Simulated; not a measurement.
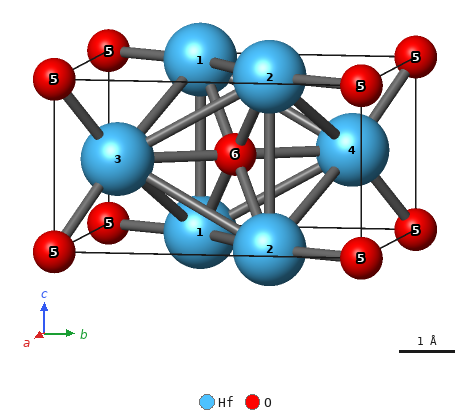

**Figure 1.** The structure (ball-and-stick view of the cell of the calculation, seen slightly off an axis; atoms are numbered from 1 in the order of the input). Near neighbours in the crystal (not all of them lie inside the picture): Hf has 12 Hf at 3.02 to 3.28 Å and 3 O at 2.28 to 2.30 Å; O has 6 Hf at 2.28 to 2.30 Å.

Hf2O: single-point calculation

System: Hf2O (Pnnm, 6 atoms in the cell).
Method: DFT, PBE, paw_fr, spin-orbit coupling.

The structure was made by swapping elements on the sites of another compound; it need not be a known phase. The run did not end well. Figures and captions count atoms from 1; the log counts them from 0 in places.

**Input**
```yaml
crystal:
  lattice:
    - [5.1048171604, 0.0, 0.0]
    - [0.0, 5.7382330647, 0.0]
    - [0.0, 0.0, 3.1800226166]
  atoms:
    - { symbol: Hf, position: [0.2360026999, 0.3407265709, 0.0] }
    - { symbol: Hf, position: [0.7639973001, 0.6592734291, 0.0] }
    - { symbol: Hf, position: [0.7360026999, 0.1592734291, 0.5] }
    - { symbol: Hf, position: [0.2639973001, 0.8407265709, 0.5] }
    - { symbol: O, position: [0.0, 0.0, 0.0] }
    - { symbol: O, position: [0.5, 0.5, 0.5] }
basis:
  ecutwfc: 420
kpoints:
  mp_grid: { grid: [8, 8, 12] }
hamiltonian:
  xc: pbe
  pseudopotentials: { kind: paw_fr }
scf:
  occupations: { method: gaussian, width: 0.1 }
output:
  forces: true
  eigenvalues: true
  stress: true
magnetization:
  noncollinear: true
  spin_orbit: true
```

Run as:
```bash
dft run input.yaml --threads 1 --pin off --max-ram 2560MiB --backend cpu --events-out ev --progress --plain --runs-dir out
```

**Log**
```
Engine: dft, aarch64-unknown-linux-gnu
Pseudopotentials: kind: paw_fr
Pseudopotential: Hf, paw_fr, valence charge 26, recommended cutoff 420 eV (normal), Hf.paw#standard-fr
Pseudopotential: O, paw_fr, valence charge 6, recommended cutoff 420 eV (normal), O.paw#standard-fr
Functional definition: PBE
  parameter kappa = 0.804
  parameter beta = 0.06672455060314922
  exchange = pbe_x(kappa = kappa, mu = beta*pi^2/3)
  correlation = pbe_c(beta = beta)
non-collinear run that drives no moment, with spin-orbit: no starting moment large enough to seed its density (crystal.atoms[].spin), no starting occupations that ask for one, no magnetisation constraint and no magnetic field, so the semilocal B_xc is pinned to zero
Crystal: 6 atoms, lattice volume = 93.151 Å³
Basis set: ecut = 420 eV, 1817 PW (Γ), exchange–correlation on 72×80×48 points (8 copies of the dense FFT grid, shifted against one another)
Bands: 140, of which v1, the nominal top of the filled ones, is band 116 counted from 1 (115 counted from 0)
Symmetry: 8 space group operations + 8 with time reversal
Magnetic group: BNS 58.394 (UNI 492), of the structure as read, at distance tolerance 4.5e-5 Å
k-points: 175 of 768
Projection manifold: j_resolved (fully-relativistic pseudo-atomic orbitals)
Non-local potential: Hf, projectors of the file, l = 0: 3, l = 1: 4, l = 2: 4, l = 3: 6
Non-local potential: O, projectors of the file, l = 0: 2, l = 1: 4, l = 2: 2
PAW form: soft (Blöchl's): semilocal exchange-correlation on the pseudo side does not see the compensation charge
PAW one-centre angular grid: Hf, 590 points (default); XC on 64 Gauss nodes
PAW one-centre angular grid: O, 110 points (default); XC on 64 Gauss nodes
Initial density: superposition of atomic densities (chi_scale 0.1, normalization cell, long waves kept (reshape's long-wave potential 0.00 eV rms))
Initial wavefunctions: pseudopotential atomic-orbital guess
Functional: x = pbe(κ = 0.804, μ = 0.2195149727645171), c = pbe(β = 0.06672455060314922)
SCF iter   1: F=—  HF=-64107.600436 eV  |F-HF|=—  |Δ(HF+E_count)|=         —  Δρ=1.79e-1  dr2=3.81e1  dr2_m=0.00e0 (ungated)  ethr=3.10e-3  |M|=0.00e0 ∫|m|=0.00e0 μB  |m|>n=0.0e0 m-floor=0.0e0 τ_xc=0.0e0  β_m=0.30  ⟨swp⟩=5.0  Hψ=48267  notcnv=0  defer=360
preconditioner: auto → Kerker (q_TF=auto, 2.830 Å⁻¹)  [metal: Δε(μ)=0.020 eV  Ē_g=17.923 eV  σ=0.100 eV  W_gap=0.11  n_scr=38 (ndim 8)  ℏωp=40.0 eV  f_vac=0.000  D(μ)=1.10/eV (n_scr^D=4)]
spin=Noncollinear: Kerker preconditioning applied to the charge; magnetization (m_x, m_y, m_z) channels mix plain (no charge-response kernel on spin).
SCF iter   2: F=—  HF=-64102.000030 eV  |F-HF|=—  |Δ(HF+E_count)|=    5.60e0  Δρ=6.66e-2  dr2=7.90e0  dr2_m=0.00e0 (ungated)  ethr=3.10e-3  |M|=0.00e0 ∫|m|=0.00e0 μB  |m|>n=0.0e0 m-floor=0.0e0 τ_xc=0.0e0  β_m=0.38  ⟨swp⟩=2.8  Hψ=22393  notcnv=0  defer=3070
SCF iter   3: F=—  HF=-64100.776710 eV  |F-HF|=—  |Δ(HF+E_count)|=    1.22e0  Δρ=3.18e-2  dr2=2.03e0  dr2_m=0.00e0 (ungated)  ethr=3.10e-3  |M|=0.00e0 ∫|m|=0.00e0 μB  |m|>n=0.0e0 m-floor=0.0e0 τ_xc=0.0e0  β_m=0.69  ⟨swp⟩=2.1  Hψ=16871  notcnv=0  defer=3042
SCF iter   4: F=—  HF=-64100.217127 eV  |F-HF|=—  |Δ(HF+E_count)|=   5.60e-1  Δρ=1.04e-2  dr2=9.35e-2  dr2_m=0.00e0 (ungated)  ethr=1.75e-3  |M|=0.00e0 ∫|m|=0.00e0 μB  |m|>n=0.0e0 m-floor=0.0e0 τ_xc=0.0e0  β_m=0.58  ⟨swp⟩=3.6  Hψ=24228  notcnv=0  defer=3014
```

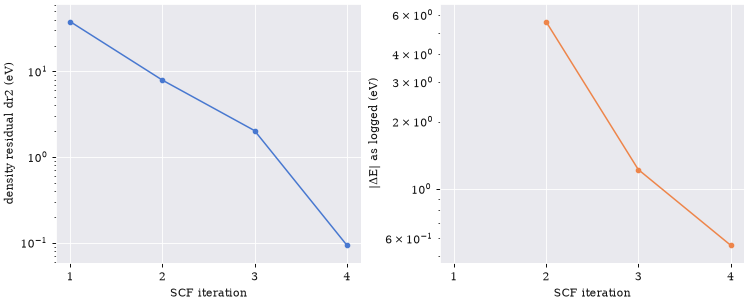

**Figure 2.** Convergence of the self-consistent field: density residual dr2 and size of the energy change against the SCF iteration. The run ended after 4 iterations.

**Outcome**

| quantity | value |
| --- | --- |
| outcome | stopped at the time limit |
| space group (tolerance 0.01 Å) | Pnnm (58) |
| hardware | 1 thread of Arm Neoverse N1, 24 GiB of memory available, shared host |
| wall time | 6.8 min |
| peak memory | 2.3 GiB |

**What went wrong**

Settings chosen away from the usual ones: hamiltonian.pseudopotentials set to {"kind": "paw_fr"}; magnetization set to {"noncollinear": true, "spin_orbit": true}. The run was cut off by its time limit, so the output is incomplete.
